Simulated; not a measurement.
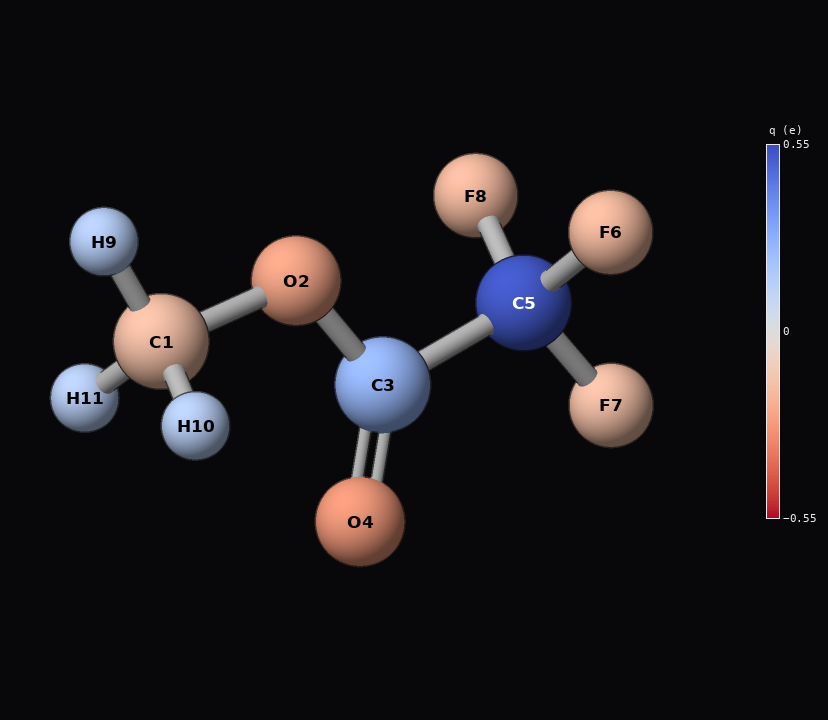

Atoms are coloured by their Mulliken charges. Computed geometry: PBE0-D4/def2-TZVP optimisation. Properties computed with RKS B3LYP-D4/def2-TZVPP.

### Which atom carries the highest charge (most positive or least negative)?

C5 (0.51 e).

### And the lowest?

O4 (−0.27 e).

List the Mulliken charges.

```json
{"atom": "C1", "value (e)": "−0.15"}
{"atom": "O2", "value (e)": "−0.24"}
{"atom": "C3", "value (e)": "0.23"}
{"atom": "O4", "value (e)": "−0.27"}
{"atom": "C5", "value (e)": "0.51"}
{"atom": "F6", "value (e)": "−0.16"}
{"atom": "F7", "value (e)": "−0.15"}
{"atom": "F8", "value (e)": "−0.16"}
{"atom": "H9", "value (e)": "0.14"}
{"atom": "H10", "value (e)": "0.13"}
{"atom": "H11", "value (e)": "0.13"}
```

Mulliken values depend strongly on the basis set and can even reverse the polarity of a bond.

Run time: the B3LYP-D4/def2-TZVPP single point behind this (11 atoms in its input) took 2.3 s (wall time) on one NVIDIA H100 GPU, with 2 threads of AMD EPYC 7R13. The host and GPU were shared, so the time is rough. The program was a development build.
